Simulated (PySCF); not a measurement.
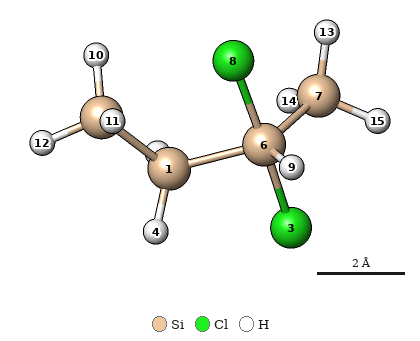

**Figure 1.** The structure (ball-and-stick view, seen at a tilt; atoms are numbered from 1 in the order of the input). Bond lengths as drawn: Cl–Si 2.32 to 2.37 Å, H–Si 1.49 to 1.51 Å and Si–Si 2.33 to 2.35 Å.

## NMR shielding calculation of Si4H9Cl2 (charge −1)

The run: NMR shielding calculation of Si4H9Cl2, charge −1. Method and program: GIAO PBE0/aug-pcSseg-1 NMR shielding, non-relativistic, gas phase (PySCF 2.14.0).

The geometry comes from this level: PBE0-D3(BJ)/def2-SVP. Figures and captions count atoms from 1; the log counts them from 0 in places.

Log
```
coarse grid: 15328 points
cycle   1  E = -2082.9882287907  dE = -3.200e-01  |g| = 4.115e-01  |ddm| = 4.596e+00
cycle   2  E = -2082.9816637791  dE =  6.565e-03  |g| = 4.897e-01  |ddm| = 2.605e+00
cycle   3  E = -2083.0446482384  dE = -6.298e-02  |g| = 3.579e-02  |ddm| = 1.360e+00
cycle   4  E = -2083.0448154985  dE = -1.673e-04  |g| = 2.405e-02  |ddm| = 1.674e-01
cycle   5  E = -2083.0450120236  dE = -1.965e-04  |g| = 4.585e-03  |ddm| = 7.807e-02
cycle   6  E = -2083.0450180811  dE = -6.058e-06  |g| = 1.009e-03  |ddm| = 1.512e-02
final grid: 119544 points
cycle   7  E = -2083.0750042832  dE = -2.472e-05  |g| = 4.142e-03  |ddm| = 8.226e-02
cycle   8  E = -2083.0750044692  dE = -1.861e-07  |g| = 2.770e-03  |ddm| = 1.228e-02
cycle   9  E = -2083.0750059150  dE = -1.446e-06  |g| = 5.583e-04  |ddm| = 7.525e-03
cycle  10  E = -2083.0750060149  dE = -9.984e-08  |g| = 7.861e-05  |ddm| = 1.705e-03
cycle  11  E = -2083.0750060165  dE = -1.667e-09  |g| = 3.547e-05  |ddm| = 3.064e-04
cycle  12  E = -2083.0750060169  dE = -3.465e-10  |g| = 4.781e-06  |ddm| = 9.959e-05
```

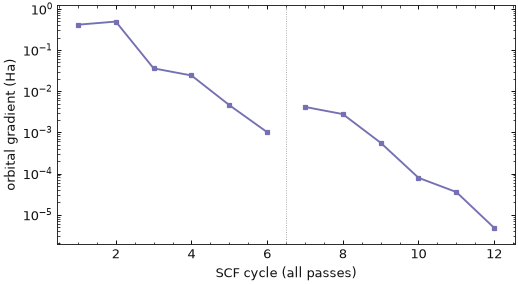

**Figure 2.** Convergence of the self-consistent field: orbital gradient against the SCF cycle. The dotted line marks the change from a coarse to the final integration grid. The first 6 cycles use a coarse grid, the final grid takes over at cycle 7, and the field converges after 12 cycles in all.

```
converged SCF energy = -2083.0750060169

GIAO shielding tensors (ppm)
atom      isotropic    diamagn.    paramagn.     s11        s22        s33       span
  0 Si     426.135     872.370    -446.235    352.448    435.208    490.748    138.300
  1 Si     458.207     873.606    -415.399    448.740    449.804    476.078     27.338
  2 Cl     799.659    1152.179    -352.520    680.304    741.201    977.472    297.168
  3 H       27.139      26.507       0.632     22.726     26.998     31.693      8.967
  4 H       27.085      26.309       0.776     24.325     26.675     30.254      5.928
  5 Si     483.813     864.517    -380.705    397.104    515.846    538.488    141.384
  6 Si     434.015     872.529    -438.514    381.080    435.088    485.876    104.796
  7 Cl     758.315    1153.076    -394.761    645.918    715.731    913.296    267.378
  8 H       25.502      23.724       1.778     19.701     27.662     29.142      9.441
  9 H       27.646      27.149       0.497     24.038     27.039     31.860      7.822
 10 H       27.685      27.451       0.234     24.171     26.923     31.960      7.789
 11 H       28.010      27.332       0.677     24.915     25.258     33.856      8.942
 12 H       27.481      26.892       0.589     23.434     26.265     32.745      9.311
 13 H       27.355      25.785       1.570     24.700     26.506     30.858      6.158
 14 H       27.312      27.419      -0.107     23.718     26.426     31.792      8.074
```

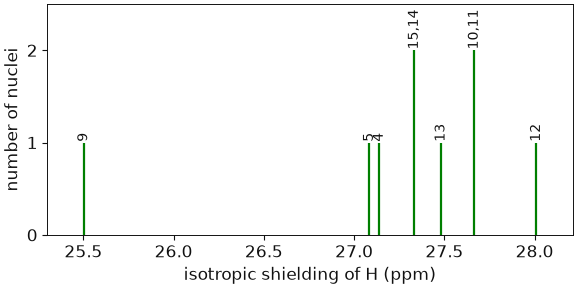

**Figure 3.** Isotropic shieldings of the hydrogen nuclei in this fixed geometry, labelled by atom number; shielding grows to the right, so chemical shift grows to the left. The least shielded is H9 (25.5 ppm), the most shielded H12 (28.0 ppm).

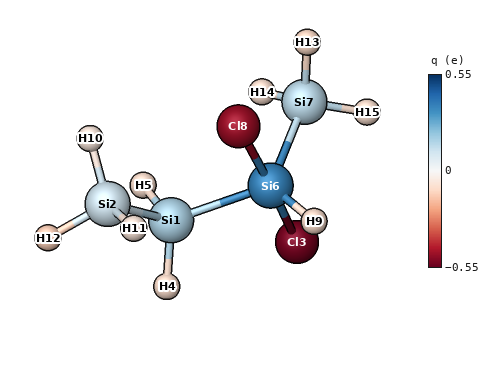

**Figure 4.** ESP-fitted charges, as the colour of each atom (ball-and-stick view, seen at a tilt; atoms are numbered from 1 in the order of the input). By element: Si +0.11 to +0.37, Cl −0.52 to −0.47 and H −0.13 to −0.06 e.

This output came from the following input.

Input
```
{"job": {"kind": "nmr", "xc": "PBE0", "basis": "aug-pcSseg-1"}, "charge": -1, "multiplicity": 1}
Si     0.164884     1.373421     0.082587
Si     1.538365     1.390987     1.990139
Cl    -2.356034     0.565642    -1.756855
H     -0.651134     2.633741     0.091784
H      1.086505     1.479746    -1.100573
Si    -1.091984    -0.581893    -0.108528
Si    -0.600040    -2.049557    -1.851045
Cl     0.305975    -1.660389     1.403535
H     -2.299552    -0.790045     0.737981
H      2.718585     0.477178     1.888970
H      0.794918     1.092399     3.255224
H      2.117363     2.774493     2.187189
H      0.168310    -3.284583    -1.467447
H      0.239021    -1.337042    -2.871816
H     -1.837996    -2.524308    -2.554765
```

The first line tells a small driver script what to run in PySCF; the rest is the geometry in Å.

Command:
```bash
OMP_NUM_THREADS=1 python <driver script> task.json out
```

Results in brief

| quantity | value |
| --- | --- |
| outcome | converged |
| total energy | −2083.075006 hartree |
| HOMO | −3.44 eV |
| LUMO | 2.37 eV |
| isotropic shielding, Si | 426.1 to 483.8 ppm |
| isotropic shielding, Cl | 758.3 to 799.7 ppm |
| isotropic shielding, H | 25.5 to 28.0 ppm |
| hardware | 1 CPU thread, shared host |
| wall time | 65 s |
| peak memory | 1.2 GiB |

Hardware: one thread of Arm Neoverse V1. The machine was shared with other jobs.
